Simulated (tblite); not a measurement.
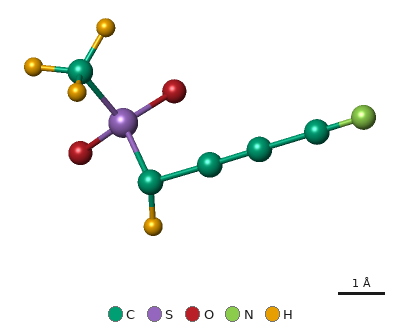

This is the input geometry for a relaxation of C5H4NO2S (multiplicity 2). The picture is a ball-and-stick view, seen at a tilt.

Theory: GFN2-xTB geometry optimisation, gas phase (tblite).

```xyz
13

C    -2.0957    0.0119    0.6254
S    -1.0231   -0.1862   -0.7750
O    -1.7661   -0.9710   -1.8133
O    -0.5540    1.1398   -1.3185
C     0.3424   -1.2239   -0.2842
C     1.4166   -0.3768    0.2239
C     2.3127    0.3406    0.6732
C     3.3506    1.1678    1.1820
N     4.1889    1.8468    1.5959
H    -2.0617    1.1000    0.8805
H    -3.1295   -0.3192    0.3650
H    -1.7057   -0.6496    1.4187
H     0.7201   -1.8796   -1.0542
```

### Where does the relaxation end?

After 98 geometry steps the energy has fallen by 1.050 eV. The atom that moves furthest after the best rigid fit is H10 (0.93 Å). By element the largest moves are H 0.93 Å, C 0.27 Å, O 0.22 Å, N 0.18 Å, S 0.17 Å. Among the contacts that change: C5–C6 1.459 → 1.326 Å, C7–C8 1.421 → 1.341 Å, S2–O4 1.508 → 1.433 Å, S2–O3 1.499 → 1.433 Å. Among the angles between lasting bonds that change: C6–C5–H13 110.1° → 124.7°, S2–C5–C6 108.8° → 119.3°, O3–S2–O4 111.4° → 119.1°. Among other motions, groups turn about C1–S2 by about 50°.

Final geometry:

```xyz
13

C    -1.9699   -0.0302    0.6232
S    -1.0575   -0.2018   -0.9363
O    -1.7587   -1.1178   -1.7870
O    -0.7346    1.1024   -1.4341
C     0.4628   -1.0170   -0.4178
C     1.4363   -0.2948    0.1186
C     2.2744    0.4692    0.6196
C     3.2202    1.2414    1.1745
N     4.0356    1.9029    1.6602
H    -1.3902    0.5961    1.2887
H    -2.9187    0.4382    0.3897
H    -2.1250   -1.0181    1.0371
H     0.5208   -2.0701   -0.6169
```

After the run, drawn alike:

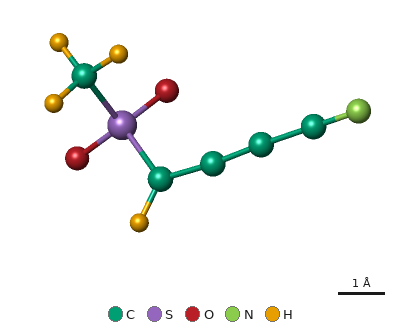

The GFN2-xTB geometry optimisation behind this (13 atoms in its input) took 0.51 s of wall time on one thread of Arm Neoverse V2, with a peak memory of 0.18 GiB. The host was shared, so the time is rough.
